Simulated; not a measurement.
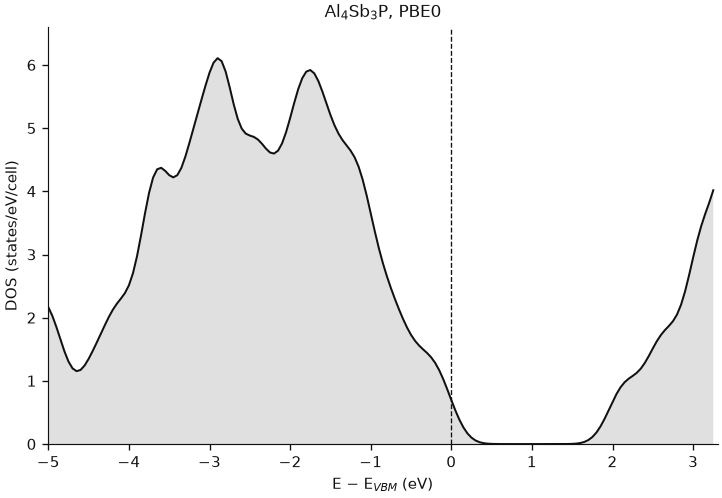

Density of states. Energies are counted from the top of the valence band. The curve is built from the levels of the k mesh with Gaussians 0.4 eV wide, which also blur the band edges.

Calculation on Al4Sb3P, space group Cm (No. 8), 8 atoms in the cell; a = 7.34 Å, b = 7.34 Å, c = 7.35 Å, α = 99.64°, β = 99.64°, γ = 33.59°.

Computed with an electronic-structure code: DFT, PBE0, plane waves, PAW, no spin polarisation, 4×4×2 k mesh.

Question: Metal or insulator, going by the density of states?

Answer: There is a gap; over the k points computed it is 2.00 eV.

Spin-orbit coupling is left out, which matters for Sb. The k mesh is coarse, so the curve is spiky and fine features aren't converged.

Time and hardware: the PBE0 single point behind this (8 atoms in its input) took 42 s of wall time on one NVIDIA H100 GPU, with 2 threads of AMD EPYC 7R13 (Zen 3). The host was shared, so the time is rough. The program was a development build.
